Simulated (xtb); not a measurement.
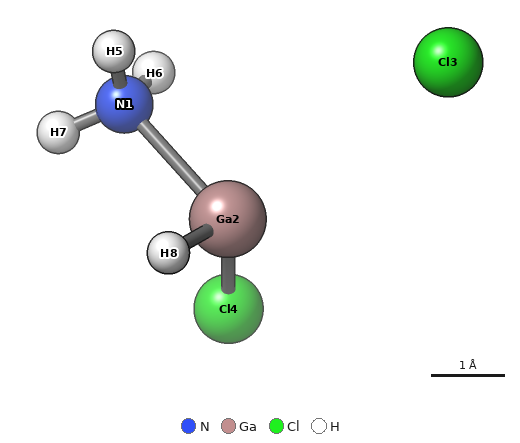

Fig. 1: The structure as given in the input (ball-and-stick view, seen at a tilt; atoms are numbered from 1 in the order of the input). Sticks mark near contacts. Bond lengths as drawn: Cl–Ga 2.09 Å, Ga–H 1.54 Å, Ga–N 2.24 Å and H–N 1.02 Å.

## Run report: GaNH4Cl2, energy and gradient calculation

- system: GaNH4Cl2
- method: GFN2-xTB (xtb 6.7.1)

A bond length was changed on purpose from its optimised value.

## Input file (struc.xyz)
```
8

N     -1.93496200     0.97362400     0.15717100
Ga    -1.46467200    -1.21505600     0.09909100
Cl     2.29607000    -1.02127000    -0.04534000
Cl    -2.48141200    -1.73462600    -1.65488900
H     -1.51321200     1.43405400     0.96189100
H     -1.54979200     1.39794400    -0.68679900
H     -2.93770200     1.15191400     0.17047100
H     -2.11428200    -1.58946600     1.44773100
```

Command:
```bash
xtb struc.xyz --json --grad > out.txt
```

## Output
```
* xtb version 6.7.1
   ID    Z sym.   atoms
    1    7 N      1
    2   31 Ga     2
    3   17 Cl     3, 4
    4    1 H      5-8

           -------------------------------------------------
          |                Calculation Setup                |
           -------------------------------------------------

          program call               : xtb struc.xyz --json --grad
          coordinate file            : struc.xyz
          omp threads                :                     1

molecular fragmentation (1/2 indicates fragments):
11211111
# atoms in fragment 1/2:     7     1
 fragment masses (1/2) :      123.21       35.45
CMA distance (Bohr)    :   7.822
constraining FC (au)   :  0.0500

           -------------------------------------------------
          |                 G F N 2 - x T B                 |
           -------------------------------------------------

      * Hamiltonian:
        H0-scaling (s, p, d)           1.850000    2.230000    2.230000
        zeta-weighting                 0.500000
      * Dispersion:
        s8                             2.700000
        a1                             0.520000
        a2                             5.000000
        s9                             5.000000
      * Repulsion:
        kExp                           1.500000    1.000000
        rExp                           1.000000
      * Coulomb:
        alpha                          2.000000
        third order                    shell-resolved
        anisotropic                    true
        a3                             3.000000
        a5                             4.000000
        cn-shift                       1.200000
        cn-exp                         4.000000
        max-rad                        5.000000

          ...................................................
          :                      SETUP                      :
          :.................................................:
          :  # basis functions                  38          :
          :  # atomic orbitals                  35          :
          :  # shells                           15          :
          :  # electrons                        26          :
          :  max. iterations                   250          :
          :  Hamiltonian                  GFN2-xTB          :
          :  restarted?                      false          :
          :  GBSA solvation                  false          :
          :  PC potential                    false          :
          :  electronic temp.          300.0000000     K    :
          :  accuracy                    1.0000000          :
          :  -> integral cutoff          0.2500000E+02      :
          :  -> integral neglect         0.1000000E-07      :
          :  -> SCF convergence          0.1000000E-05 Eh   :
          :  -> wf. convergence          0.1000000E-03 e    :
          :  Broyden damping             0.4000000          :
          :  net charge                          0          :
          :  unpaired electrons                  0          :
          ...................................................

 iter      E             dE          RMSdq      gap      omega  full diag
   1    -15.1739980 -0.151740E+02  0.880E+00    2.14       0.0  T
   2    -15.2918920 -0.117894E+00  0.135E+01    0.35       1.0  T
   3    -15.3331801 -0.412881E-01  0.831E+00    0.78       1.0  T
   4    -15.3339106 -0.730458E-03  0.828E+00    0.76       1.0  T
   5    -15.1200990  0.213812E+00  0.105E+01    0.14       1.0  T
   6    -15.3373202 -0.217221E+00  0.829E-01    0.59       1.0  T
   7    -15.3367144  0.605836E-03  0.859E-01    0.55       1.0  T
   8    -15.3376979 -0.983537E-03  0.231E-01    0.61       1.0  T
   9    -15.3376851  0.128634E-04  0.130E-01    0.61       1.0  T
  10    -15.3377302 -0.451485E-04  0.855E-02    0.62       1.0  T
  11    -15.3377403 -0.100488E-04  0.237E-02    0.63       1.5  T
  12    -15.3377404 -0.164810E-06  0.956E-03    0.63       3.7  T
  13    -15.3377404  0.369370E-07  0.106E-02    0.63       3.3  T
  14    -15.3377406 -0.165193E-06  0.172E-03    0.63      20.6  T
  15    -15.3377406  0.447749E-08  0.218E-03    0.63      16.2  T
  16    -15.3377406 -0.579060E-08  0.465E-04    0.63      76.1  T
  17    -15.3377406  0.521290E-10  0.312E-04    0.63     113.1  T

   *** convergence criteria satisfied after 17 iterations ***

         #    Occupation            Energy/Eh            Energy/eV
      -------------------------------------------------------------
         1        2.0000           -1.0765646             -29.2948
       ...           ...                  ...                  ...
         7        2.0000           -0.5145121             -14.0006
         8        2.0000           -0.4675713             -12.7233
         9        2.0000           -0.4644382             -12.6380
        10        2.0000           -0.4633094             -12.6073
        11        2.0000           -0.3664388              -9.9713
        12        2.0000           -0.3553881              -9.6706
        13        2.0000           -0.3550261              -9.6608 (HOMO)
        14        0.0000           -0.3319640              -9.0332 (LUMO)
        15                         -0.1538539              -4.1866
        16                         -0.1088885              -2.9630
        17                         -0.0725783              -1.9750
        18                         -0.0487543              -1.3267
       ...                                ...                  ...
        35                          1.2880861              35.0506
      -------------------------------------------------------------
                  HL-Gap            0.0230621 Eh            0.6276 eV
             Fermi-level           -0.3432477 Eh           -9.3402 eV

 SCC (total)                   0 d,  0 h,  0 min,  0.011 sec
 SCC setup                      ...        0 min,  0.000 sec (  0.848%)
 Dispersion                     ...        0 min,  0.000 sec (  0.290%)
 classical contributions        ...        0 min,  0.000 sec (  0.160%)
 integral evaluation            ...        0 min,  0.001 sec ( 11.932%)
 iterations                     ...        0 min,  0.007 sec ( 64.171%)
 molecular gradient             ...        0 min,  0.002 sec ( 21.319%)
 printout                       ...        0 min,  0.000 sec (  1.176%)

         :::::::::::::::::::::::::::::::::::::::::::::::::::::
         ::                     SUMMARY                     ::
         :::::::::::::::::::::::::::::::::::::::::::::::::::::
         :: total energy             -15.275872604545 Eh    ::
         :: gradient norm              0.036895936050 Eh/a0 ::
         :: HOMO-LUMO gap              0.627551215660 eV    ::
         ::.................................................::
         :: SCC energy               -15.337725783131 Eh    ::
         :: -> isotropic ES            0.062753905533 Eh    ::
         :: -> anisotropic ES         -0.000741590969 Eh    ::
         :: -> anisotropic XC          0.001714043905 Eh    ::
         :: -> dispersion             -0.004018372342 Eh    ::
         :: repulsion energy           0.061853178586 Eh    ::
         :: add. restraining           0.000000000000 Eh    ::
         :: total charge               0.000000000002 e     ::
         :::::::::::::::::::::::::::::::::::::::::::::::::::::

           -------------------------------------------------
          |                Property Printout                |
           -------------------------------------------------

    * Orbital Energies and Occupations

         #    Occupation            Energy/Eh            Energy/eV
      -------------------------------------------------------------
         1        2.0000           -1.0765646             -29.2948
         2        2.0000           -0.9778241             -26.6079
         3        2.0000           -0.7057057             -19.2032
         4        2.0000           -0.6135797             -16.6964
         5        2.0000           -0.6125465             -16.6682
         6        2.0000           -0.6023687             -16.3913
         7        2.0000           -0.5145121             -14.0006
         8        2.0000           -0.4675713             -12.7233
         9        2.0000           -0.4644382             -12.6380
        10        2.0000           -0.4633094             -12.6073
        11        2.0000           -0.3664388              -9.9713
        12        2.0000           -0.3553881              -9.6706
        13        2.0000           -0.3550261              -9.6608 (HOMO)
        14        0.0000           -0.3319640              -9.0332 (LUMO)
        15                         -0.1538539              -4.1866
        16                         -0.1088885              -2.9630
        17                         -0.0725783              -1.9750
        18                         -0.0487543              -1.3267
        19                         -0.0196941              -0.5359
        20                         -0.0042787              -0.1164
        21                          0.0005436               0.0148
        22                          0.0011974               0.0326
        23                          0.0061958               0.1686
        24                          0.0285672               0.7774
       ...                                ...                  ...
        35                          1.2880861              35.0506
      -------------------------------------------------------------
                  HL-Gap            0.0230621 Eh            0.6276 eV
             Fermi-level           -0.3432477 Eh           -9.3402 eV

     #   Z          covCN         q      C6AA      α(0)
     1   7 N        3.235    -0.305    27.823     7.834
     2  31 Ga       2.356     0.171   214.404    32.837
     3  17 Cl       0.000    -0.487   107.795    15.801
     4  17 Cl       0.793    -0.093   101.910    15.443
     5   1 H        0.860     0.229     0.968     1.541
     6   1 H        0.860     0.232     0.955     1.530
     7   1 H        0.860     0.225     0.986     1.555
     8   1 H        0.907     0.027     2.637     2.540

 Mol. C6AA /au·bohr⁶  :       1973.331761
 Mol. C8AA /au·bohr⁸  :     104793.950252
 Mol. α(0) /au        :         79.081936

Wiberg/Mayer (AO) data.
largest (>0.10) Wiberg bond orders for each atom

 ---------------------------------------------------------------------------
     #   Z sym  total        # sym  WBO       # sym  WBO       # sym  WBO
 ---------------------------------------------------------------------------
     1   7 N    3.385 --     5 H    0.926     7 H    0.924     6 H    0.921
                             2 Ga   0.510
     2  31 Ga   3.090 --     4 Cl   1.281     8 H    0.696     3 Cl   0.541
                             1 N    0.510
     3  17 Cl   0.793 --     2 Ga   0.541     8 H    0.137
     4  17 Cl   1.528 --     2 Ga   1.281     8 H    0.122
     5   1 H    0.947 --     1 N    0.926
     6   1 H    0.946 --     1 N    0.921
     7   1 H    0.947 --     1 N    0.924
     8   1 H    0.999 --     2 Ga   0.696     3 Cl   0.137     4 Cl   0.122
 ---------------------------------------------------------------------------

Topologies differ in total number of bonds
Writing topology from bond orders to xtbtopo.mol

molecular dipole:
                 x           y           z       tot (Debye)
 q only:       -3.733       1.939       0.534
   full:       -3.258       2.050       0.672       9.931
molecular quadrupole (traceless):
                xx          xy          yy          xz          yz          zz
 q only:       -3.794      -0.286       2.821      -2.909      -1.498       0.974
  q+dip:       -4.095      -3.107       3.845      -4.642      -1.618       0.250
   full:       -4.562      -3.539       5.698      -4.913      -1.848      -1.136

           -------------------------------------------------
          | TOTAL ENERGY              -15.275872604545 Eh   |
          | GRADIENT NORM               0.036895936050 Eh/α |
          | HOMO-LUMO GAP               0.627551215660 eV   |
           -------------------------------------------------

------------------------------------------------------------------------
------------------------------------------------------------------------
 total:
 *  cpu-time:     0 d,  0 h,  0 min,  0.025 sec
 * ratio c/w:     0.999 speedup
 SCF:
 *  cpu-time:     0 d,  0 h,  0 min,  0.011 sec
 * ratio c/w:     0.999 speedup
```

## Standard error
```
normal termination of xtb
```

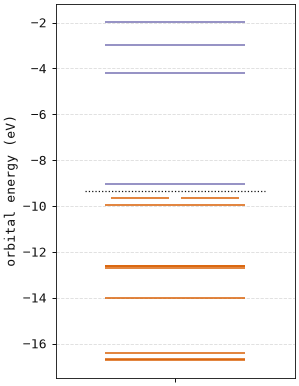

Fig. 2: Orbital energies near the frontier; the dotted line parts filled from empty levels, and levels within 0.02 eV of each other stand side by side. Highest filled −9.66 eV, lowest empty −9.03 eV, 0.63 eV apart.

## Results in brief

```csv
quantity,value
outcome,converged
electrons treated,26
total energy,−15.275873 hartree
dispersion energy,−0.004018 hartree
basis functions,38
largest force,1.368 eV/Å
HOMO,−9.66 eV
LUMO,−9.03 eV
dipole moment,9.93 D
hardware,"1 thread of Intel Xeon @ 2.50GHz (Skylake/Cascade Lake), 128 GiB of memory available, shared host"
peak memory,0.07 GiB
```
